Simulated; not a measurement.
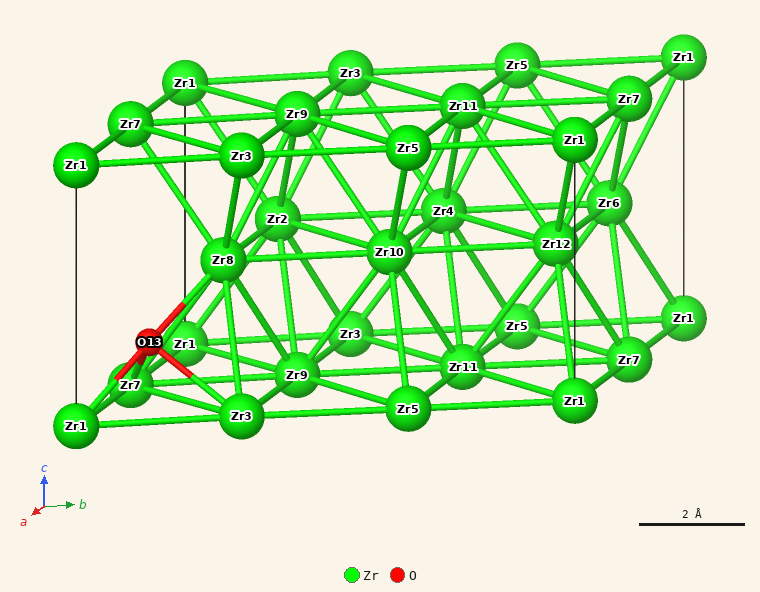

The starting structure (ball-and-stick view of the cell of the calculation, seen slightly off an axis; atoms are numbered from 1 in the order of the input). An atom can appear more than once, as a periodic image. Near neighbours in the periodic cell (some may lie outside the picture): Zr has 1 O at 2.26 to 2.28 Å and 12 Zr at 3.14 to 3.24 Å; Zr has 12 Zr at 3.15 to 3.24 Å; O has 6 Zr at 2.26 to 2.28 Å.

## Molecular dynamics, with input and output: Zr$_{12}$O (part 1 of 4)

The run: molecular dynamics of Zr$_{12}$O (defect cell, 13 atoms in the cell). Method and program: DFT PBE-D3(BJ), scalar-relativistic, plane waves, PAW, no spin polarisation.

It belongs to a series of runs on one base structure; here: dynamics from the start. Figures and captions count atoms from 1; the log counts them from 0 in places.

## The input
```yaml
accuracy: low
crystal:
  lattice:
    - [6.46, 0.0, 0.0]
    - [-4.845, 8.391786, 0.0]
    - [0.0, 0.0, 5.14539]
  atoms:
    - { symbol: Zr, position: [-0.00106248, 0.00010468, -0.00517061] }
    - { symbol: Zr, position: [0.16723381, 0.22268531, 0.50477165] }
    - { symbol: Zr, position: [-0.00129618, 0.33178455, -0.0002068] }
    - { symbol: Zr, position: [0.16673405, 0.55536759, 0.50223632] }
    - { symbol: Zr, position: [0.00018857, 0.66652416, -0.00291949] }
    - { symbol: Zr, position: [0.16623166, 0.88762195, 0.49962951] }
    - { symbol: Zr, position: [0.50127429, 0.00052833, -0.00485045] }
    - { symbol: Zr, position: [0.66729101, 0.22281171, 0.50434932] }
    - { symbol: Zr, position: [0.50068176, 0.33448846, 0.00144644] }
    - { symbol: Zr, position: [0.66708876, 0.55578422, 0.50335267] }
    - { symbol: Zr, position: [0.49870889, 0.66558671, -0.0007535] }
    - { symbol: Zr, position: [0.66644499, 0.88879641, 0.50229734] }
    - { symbol: O, position: [0.83300899, 0.11029112, 0.25293749] }
basis:
  ecutwfc: 420.0
kpoints:
  mp_grid: { grid: [3, 2, 3] }
hamiltonian:
  xc: pbe
  dispersion: d3bj
scf:
  occupations: { method: fermi_dirac, width: 0.15 }
  lower_state_search: "off"
md:
  timestep: 1
  n_steps: 140
  ensemble: nvt_langevin
  temperature: 600.0
  initial_velocities: maxwell_boltzmann
  seed: 389837
  friction: 0.02
```

Hardware: 2 threads of Intel Xeon @ 2.50GHz (Skylake/Cascade Lake), 16 GiB of memory available, shared host.

Command:
```bash
dft run input.yaml --threads 2 --pin off --max-ram 5120MiB --backend cpu --events-out ev --progress --plain --runs-dir out
```

## Output
```
Warning: md: disabling space-group detection — thermal motion breaks the input geometry's symmetry, so no spatial operation reduces the k-mesh or symmetrises the density; time reversal is kept, so that k and −k are solved as one point where they differ and the mesh holds both, and exact exchange and, on two spinor components, a DFT+U term hold to it where the run has them: on two components no moment then forms, and a state that bears one, which a typed moment (crystal.atoms[].spin; refused beside efield: under a hybrid functional) reaches, can lie lower, under hf by electronvolts; crystal.symmetry.detect: false (a key that needs symmetry detection or time reversal refuses this as the deck is read) with time_reversal: false beside it drops time reversal too
band count auto-derived: 93 (N_el = 150.0; filled up to band 75; 90 by the electrons, moments and atoms)
Engine: dft, x86_64-unknown-linux-gnu
Pseudopotentials: kind: paw
Pseudopotential: Zr, paw, valence charge 12, recommended cutoff 420 eV (normal), Zr.paw
Pseudopotential: O, paw, valence charge 6, recommended cutoff 420 eV (normal), O.paw
Functional definition: PBE
  parameter kappa = 0.804
  parameter beta = 0.06672455060314922
  exchange = pbe_x(kappa = kappa, mu = beta*pi^2/3)
  correlation = pbe_c(beta = beta)
Crystal: 13 atoms, lattice volume = 278.936 Å³
Basis set: ecut = 420 eV, 5473 PW (Γ), exchange–correlation on 90×144×72 points (8 copies of the dense FFT grid, shifted against one another)
Bands: 93, of which v1, the nominal top of the filled ones, is band 75 counted from 1 (74 counted from 0)
Symmetry: 1 space group operations
k-points: 10 of 18 (time reversal used)
Non-local potential: Zr, projectors of the file, l = 0: 3, l = 1: 2, l = 2: 2, l = 3: 2
Non-local potential: O, projectors of the file, l = 0: 2, l = 1: 2, l = 2: 1
PAW form: soft (Blöchl's): semilocal exchange-correlation on the pseudo side does not see the compensation charge
PAW one-centre angular grid: Zr, 590 points (default); XC on 64 Gauss nodes
PAW one-centre angular grid: O, 110 points (default); XC on 64 Gauss nodes
Initial density: superposition of atomic densities (neutral atoms: chi_scale 0, normalization atom), corrected by the library's trained network
Initial wavefunctions: pseudopotential atomic-orbital guess
Functional: x = pbe(κ = 0.804, μ = 0.2195149727645171), c = pbe(β = 0.06672455060314922)
SCF iter   1: F=—  HF=-50783.367333 eV  |F-HF|=—  |Δ(HF+E_count)|=         —  Δρ=4.17e-3  dr2=1.23e-1  ethr=1.77e-3  ⟨swp⟩=6.8  Hψ=3882  notcnv=0
preconditioner: auto → Kerker (q_TF=auto, 2.460 Å⁻¹)  [metal: Δε(μ)=0.008 eV  Ē_g=3.273 eV  σ=0.150 eV  W_gap=0.01  n_scr=66 (ndim 8)  ℏωp=16.0 eV  f_vac=0.000  D(μ)=14.36/eV (n_scr^D=132)]
SCF iter   2: F=—  HF=-50783.362187 eV  |F-HF|=—  |Δ(HF+E_count)|=   5.15e-3  Δρ=2.04e-3  dr2=8.73e-3  ethr=8.18e-5  ⟨swp⟩=1.2  Hψ=1074  notcnv=0
SCF iter   3: F=—  HF=-50783.363128 eV  |F-HF|=—  |Δ(HF+E_count)|=   9.41e-4  Δρ=1.09e-3  dr2=2.90e-3  ethr=5.82e-6  ⟨swp⟩=2.0  Hψ=960  notcnv=0
SCF iter   4: F=—  HF=-50783.363500 eV  |F-HF|=—  |Δ(HF+E_count)|=   3.72e-4  Δρ=4.66e-4  dr2=5.13e-4  ethr=1.94e-6  ⟨swp⟩=2.0  Hψ=1202  notcnv=0
SCF iter   5: F=—  HF=-50783.363395 eV  |F-HF|=—  |Δ(HF+E_count)|=   1.05e-4  Δρ=9.41e-5  dr2=1.84e-5  ethr=3.42e-7  ⟨swp⟩=2.0  Hψ=1130  notcnv=0
SCF iter   6: F=—  HF=-50783.363356 eV  |F-HF|=—  |Δ(HF+E_count)|=   3.90e-5  Δρ=2.28e-5  dr2=2.62e-6  ethr=1.23e-8  ⟨swp⟩=2.0  Hψ=1661  notcnv=0
SCF iter   7: F=—  HF=-50783.363294 eV  |F-HF|=—  |Δ(HF+E_count)|=   6.20e-5  Δρ=9.07e-6  dr2=3.05e-7  ethr=1.75e-9  ⟨swp⟩=2.0  Hψ=1230  notcnv=0
SCF iter   8: F=—  HF=-50783.363294 eV  |F-HF|=—  |Δ(HF+E_count)|=   1.52e-8  Δρ=1.80e-6  dr2=1.40e-8  ethr=2.03e-10  ⟨swp⟩=2.0  Hψ=1295  notcnv=0
SCF iter   9: F=-50783.363294 eV  HF=-50783.363294 eV  |F-HF|=2.62e-9  |Δ(HF+E_count)|=   1.46e-9  Δρ=7.02e-7  dr2=3.26e-9  ethr=8.67e-12  ⟨swp⟩=3.0  Hψ=2518  notcnv=0
SCF 1 converged in 9 iterations: F = -50783.363294 eV  dr2 = 3.26e-9
  greatest PAW one-centre occupation: 0.996 electrons in one spin orbital (limit 2), on the Zr atom at site 9 (counted from 0), in its partial waves of l = 0
md step     0: t =     0.00 fs  T =   553.8 K  F+E_penalty+E_count = -50783.36329383 eV  E_kin = 0.930672 eV  (9 SCF iters)
Initial density: handed on by an earlier stage of this run
Initial wavefunctions: those handed on with the density
iter 1 solved again at ethr=3.75e-6 eV; its pass at ethr=3.10e-3 eV (dr2=5.63e-3 eV) is discarded
SCF iter   1: F=—  HF=-50783.364017 eV  |F-HF|=—  |Δ(HF+E_count)|=         —  Δρ=7.51e-4  dr2=5.68e-3  ethr=3.75e-6  ⟨swp⟩=2.0  Hψ=4034  notcnv=0
preconditioner: auto → Kerker (q_TF=auto, 2.460 Å⁻¹)  [metal: Δε(μ)=0.008 eV  Ē_g=3.273 eV  σ=0.150 eV  W_gap=0.01  n_scr=66 (ndim 8)  ℏωp=16.0 eV  f_vac=0.000  D(μ)=14.30/eV (n_scr^D=132)]
SCF iter   2: F=—  HF=-50783.363436 eV  |F-HF|=—  |Δ(HF+E_count)|=   5.81e-4  Δρ=3.54e-4  dr2=6.06e-4  ethr=3.75e-6  ⟨swp⟩=2.0  Hψ=1072  notcnv=0
SCF iter   3: F=—  HF=-50783.363297 eV  |F-HF|=—  |Δ(HF+E_count)|=   1.39e-4  Δρ=1.26e-4  dr2=1.10e-4  ethr=4.04e-7  ⟨swp⟩=2.0  Hψ=1045  notcnv=0
SCF iter   4: F=—  HF=-50783.363272 eV  |F-HF|=—  |Δ(HF+E_count)|=   2.50e-5  Δρ=2.91e-5  dr2=3.28e-6  ethr=7.30e-8  ⟨swp⟩=2.0  Hψ=1202  notcnv=0
SCF iter   5: F=—  HF=-50783.363169 eV  |F-HF|=—  |Δ(HF+E_count)|=   1.03e-4  Δρ=1.17e-5  dr2=1.06e-6  ethr=2.19e-9  ⟨swp⟩=2.0  Hψ=1250  notcnv=0
SCF iter   6: F=—  HF=-50783.363169 eV  |F-HF|=—  |Δ(HF+E_count)|=   9.64e-8  Δρ=2.84e-6  dr2=2.22e-8  ethr=7.08e-10  ⟨swp⟩=2.0  Hψ=1146  notcnv=0
SCF iter   7: F=-50783.363169 eV  HF=-50783.363169 eV  |F-HF|=5.17e-9  |Δ(HF+E_count)|=   1.33e-9  Δρ=1.01e-6  dr2=6.06e-9  ethr=8.67e-12  ⟨swp⟩=4.0  Hψ=2590  notcnv=0
SCF 2 converged in 7 iterations: F = -50783.363169 eV  dr2 = 6.06e-9
md step     1: t =     1.00 fs  T =   562.5 K  F+E_penalty+E_count = -50783.36316864 eV  E_kin = 0.945262 eV  (7 SCF iters)
[... from here on the SCF iterations and repeated set-up lines of each step are left out, up to the last step ...]
md step     2: t =     2.00 fs  T =   597.9 K  F+E_penalty+E_count = -50783.36160887 eV  E_kin = 1.004693 eV  (7 SCF iters)
md step     3: t =     3.00 fs  T =   604.7 K  F+E_penalty+E_count = -50783.35868009 eV  E_kin = 1.016057 eV  (7 SCF iters)
md step     4: t =     4.00 fs  T =   551.6 K  F+E_penalty+E_count = -50783.35452632 eV  E_kin = 0.926869 eV  (7 SCF iters)
md step     5: t =     5.00 fs  T =   545.4 K  F+E_penalty+E_count = -50783.34951322 eV  E_kin = 0.916483 eV  (5 SCF iters)
md step     6: t =     6.00 fs  T =   547.8 K  F+E_penalty+E_count = -50783.34366750 eV  E_kin = 0.920534 eV  (5 SCF iters)
md step     7: t =     7.00 fs  T =   507.9 K  F+E_penalty+E_count = -50783.33724083 eV  E_kin = 0.853392 eV  (5 SCF iters)
md step     8: t =     8.00 fs  T =   517.1 K  F+E_penalty+E_count = -50783.32988469 eV  E_kin = 0.868949 eV  (5 SCF iters)
md step     9: t =     9.00 fs  T =   498.0 K  F+E_penalty+E_count = -50783.32143621 eV  E_kin = 0.836760 eV  (5 SCF iters)
md step    10: t =    10.00 fs  T =   529.7 K  F+E_penalty+E_count = -50783.31238585 eV  E_kin = 0.890115 eV  (7 SCF iters)
md step    11: t =    11.00 fs  T =   567.0 K  F+E_penalty+E_count = -50783.30299718 eV  E_kin = 0.952833 eV  (5 SCF iters)
md step    12: t =    12.00 fs  T =   551.7 K  F+E_penalty+E_count = -50783.29351827 eV  E_kin = 0.927137 eV  (5 SCF iters)
md step    13: t =    13.00 fs  T =   576.0 K  F+E_penalty+E_count = -50783.28374816 eV  E_kin = 0.967843 eV  (5 SCF iters)
md step    14: t =    14.00 fs  T =   572.8 K  F+E_penalty+E_count = -50783.27361598 eV  E_kin = 0.962595 eV  (5 SCF iters)
md step    15: t =    15.00 fs  T =   587.0 K  F+E_penalty+E_count = -50783.26237777 eV  E_kin = 0.986374 eV  (5 SCF iters)
md step    16: t =    16.00 fs  T =   617.9 K  F+E_penalty+E_count = -50783.24982459 eV  E_kin = 1.038305 eV  (5 SCF iters)
md step    17: t =    17.00 fs  T =   584.4 K  F+E_penalty+E_count = -50783.23613505 eV  E_kin = 0.982000 eV  (5 SCF iters)
md step    18: t =    18.00 fs  T =   543.2 K  F+E_penalty+E_count = -50783.22119900 eV  E_kin = 0.912733 eV  (5 SCF iters)
md step    19: t =    19.00 fs  T =   540.5 K  F+E_penalty+E_count = -50783.20457028 eV  E_kin = 0.908255 eV  (6 SCF iters)
md step    20: t =    20.00 fs  T =   549.6 K  F+E_penalty+E_count = -50783.18618374 eV  E_kin = 0.923603 eV  (8 SCF iters)
md step    21: t =    21.00 fs  T =   515.4 K  F+E_penalty+E_count = -50783.16763037 eV  E_kin = 0.866104 eV  (6 SCF iters)
md step    22: t =    22.00 fs  T =   514.7 K  F+E_penalty+E_count = -50783.14880572 eV  E_kin = 0.864848 eV  (5 SCF iters)
md step    23: t =    23.00 fs  T =   495.3 K  F+E_penalty+E_count = -50783.12939122 eV  E_kin = 0.832257 eV  (5 SCF iters)
md step    24: t =    24.00 fs  T =   504.0 K  F+E_penalty+E_count = -50783.10951683 eV  E_kin = 0.846904 eV  (6 SCF iters)
md step    25: t =    25.00 fs  T =   600.0 K  F+E_penalty+E_count = -50783.08779715 eV  E_kin = 1.008206 eV  (5 SCF iters)
md step    26: t =    26.00 fs  T =   583.6 K  F+E_penalty+E_count = -50783.06461941 eV  E_kin = 0.980677 eV  (5 SCF iters)
md step    27: t =    27.00 fs  T =   538.1 K  F+E_penalty+E_count = -50783.04102964 eV  E_kin = 0.904198 eV  (5 SCF iters)
md step    28: t =    28.00 fs  T =   540.5 K  F+E_penalty+E_count = -50783.01716681 eV  E_kin = 0.908228 eV  (5 SCF iters)
md step    29: t =    29.00 fs  T =   538.4 K  F+E_penalty+E_count = -50782.99315976 eV  E_kin = 0.904677 eV  (5 SCF iters)
md step    30: t =    30.00 fs  T =   549.4 K  F+E_penalty+E_count = -50782.96811211 eV  E_kin = 0.923147 eV  (8 SCF iters)
md step    31: t =    31.00 fs  T =   552.2 K  F+E_penalty+E_count = -50782.94258005 eV  E_kin = 0.927889 eV  (5 SCF iters)
md step    32: t =    32.00 fs  T =   494.6 K  F+E_penalty+E_count = -50782.91872394 eV  E_kin = 0.831185 eV  (5 SCF iters)
md step    33: t =    33.00 fs  T =   441.3 K  F+E_penalty+E_count = -50782.89702284 eV  E_kin = 0.741496 eV  (5 SCF iters)
md step    34: t =    34.00 fs  T =   442.4 K  F+E_penalty+E_count = -50782.87817792 eV  E_kin = 0.743385 eV  (6 SCF iters)
md step    35: t =    35.00 fs  T =   451.5 K  F+E_penalty+E_count = -50782.86360863 eV  E_kin = 0.758680 eV  (6 SCF iters)
md step    36: t =    36.00 fs  T =   470.6 K  F+E_penalty+E_count = -50782.85215885 eV  E_kin = 0.790786 eV  (5 SCF iters)
md step    37: t =    37.00 fs  T =   517.4 K  F+E_penalty+E_count = -50782.84149709 eV  E_kin = 0.869432 eV  (5 SCF iters)
md step    38: t =    38.00 fs  T =   491.0 K  F+E_penalty+E_count = -50782.83140155 eV  E_kin = 0.824988 eV  (5 SCF iters)
md step    39: t =    39.00 fs  T =   523.8 K  F+E_penalty+E_count = -50782.82261828 eV  E_kin = 0.880250 eV  (5 SCF iters)
md step    40: t =    40.00 fs  T =   526.7 K  F+E_penalty+E_count = -50782.81497538 eV  E_kin = 0.884985 eV  (7 SCF iters)
md step    41: t =    41.00 fs  T =   535.4 K  F+E_penalty+E_count = -50782.80753069 eV  E_kin = 0.899596 eV  (5 SCF iters)
md step    42: t =    42.00 fs  T =   522.4 K  F+E_penalty+E_count = -50782.79908648 eV  E_kin = 0.877861 eV  (6 SCF iters)
md step    43: t =    43.00 fs  T =   516.8 K  F+E_penalty+E_count = -50782.79026368 eV  E_kin = 0.868476 eV  (5 SCF iters)
md step    44: t =    44.00 fs  T =   588.0 K  F+E_penalty+E_count = -50782.78139704 eV  E_kin = 0.988015 eV  (6 SCF iters)
md step    45: t =    45.00 fs  T =   569.4 K  F+E_penalty+E_count = -50782.77184542 eV  E_kin = 0.956873 eV  (5 SCF iters)
md step    46: t =    46.00 fs  T =   659.3 K  F+E_penalty+E_count = -50782.76156178 eV  E_kin = 1.107920 eV  (5 SCF iters)
md step    47: t =    47.00 fs  T =   654.6 K  F+E_penalty+E_count = -50782.75096890 eV  E_kin = 1.099955 eV  (5 SCF iters)
md step    48: t =    48.00 fs  T =   676.4 K  F+E_penalty+E_count = -50782.73958561 eV  E_kin = 1.136580 eV  (5 SCF iters)
md step    49: t =    49.00 fs  T =   610.3 K  F+E_penalty+E_count = -50782.72751211 eV  E_kin = 1.025554 eV  (5 SCF iters)
md step    50: t =    50.00 fs  T =   607.6 K  F+E_penalty+E_count = -50782.71542635 eV  E_kin = 1.020925 eV  (7 SCF iters)
md step    51: t =    51.00 fs  T =   629.7 K  F+E_penalty+E_count = -50782.70239014 eV  E_kin = 1.058094 eV  (5 SCF iters)
md step    52: t =    52.00 fs  T =   614.6 K  F+E_penalty+E_count = -50782.68896330 eV  E_kin = 1.032745 eV  (5 SCF iters)
md step    53: t =    53.00 fs  T =   632.1 K  F+E_penalty+E_count = -50782.67600566 eV  E_kin = 1.062090 eV  (6 SCF iters)
md step    54: t =    54.00 fs  T =   604.5 K  F+E_penalty+E_count = -50782.66330620 eV  E_kin = 1.015805 eV  (6 SCF iters)
md step    55: t =    55.00 fs  T =   622.4 K  F+E_penalty+E_count = -50782.65042546 eV  E_kin = 1.045789 eV  (5 SCF iters)
md step    56: t =    56.00 fs  T =   526.7 K  F+E_penalty+E_count = -50782.63779507 eV  E_kin = 0.885104 eV  (6 SCF iters)
md step    57: t =    57.00 fs  T =   504.5 K  F+E_penalty+E_count = -50782.62595884 eV  E_kin = 0.847696 eV  (5 SCF iters)
md step    58: t =    58.00 fs  T =   518.4 K  F+E_penalty+E_count = -50782.61420774 eV  E_kin = 0.871146 eV  (5 SCF iters)
md step    59: t =    59.00 fs  T =   572.7 K  F+E_penalty+E_count = -50782.60319615 eV  E_kin = 0.962323 eV  (5 SCF iters)
md step    60: t =    60.00 fs  T =   592.4 K  F+E_penalty+E_count = -50782.59216021 eV  E_kin = 0.995417 eV  (8 SCF iters)
md step    61: t =    61.00 fs  T =   644.7 K  F+E_penalty+E_count = -50782.57975334 eV  E_kin = 1.083368 eV  (5 SCF iters)
md step    62: t =    62.00 fs  T =   678.7 K  F+E_penalty+E_count = -50782.56823865 eV  E_kin = 1.140469 eV  (5 SCF iters)
md step    63: t =    63.00 fs  T =   727.5 K  F+E_penalty+E_count = -50782.55738303 eV  E_kin = 1.222535 eV  (5 SCF iters)
md step    64: t =    64.00 fs  T =   722.1 K  F+E_penalty+E_count = -50782.54619238 eV  E_kin = 1.213403 eV  (5 SCF iters)
md step    65: t =    65.00 fs  T =   755.0 K  F+E_penalty+E_count = -50782.53396690 eV  E_kin = 1.268698 eV  (5 SCF iters)
md step    66: t =    66.00 fs  T =   724.0 K  F+E_penalty+E_count = -50782.51963574 eV  E_kin = 1.216596 eV  (5 SCF iters)
md step    67: t =    67.00 fs  T =   683.8 K  F+E_penalty+E_count = -50782.50424365 eV  E_kin = 1.149023 eV  (5 SCF iters)
md step    68: t =    68.00 fs  T =   686.3 K  F+E_penalty+E_count = -50782.48733118 eV  E_kin = 1.153226 eV  (5 SCF iters)
```

The PBE-D3(BJ) dynamics run behind this (13 atoms in its input) took 18 min on 2 threads of Intel Xeon Platinum 8259CL (Skylake/Cascade Lake). The machine was shared with other jobs. The program was a development build.
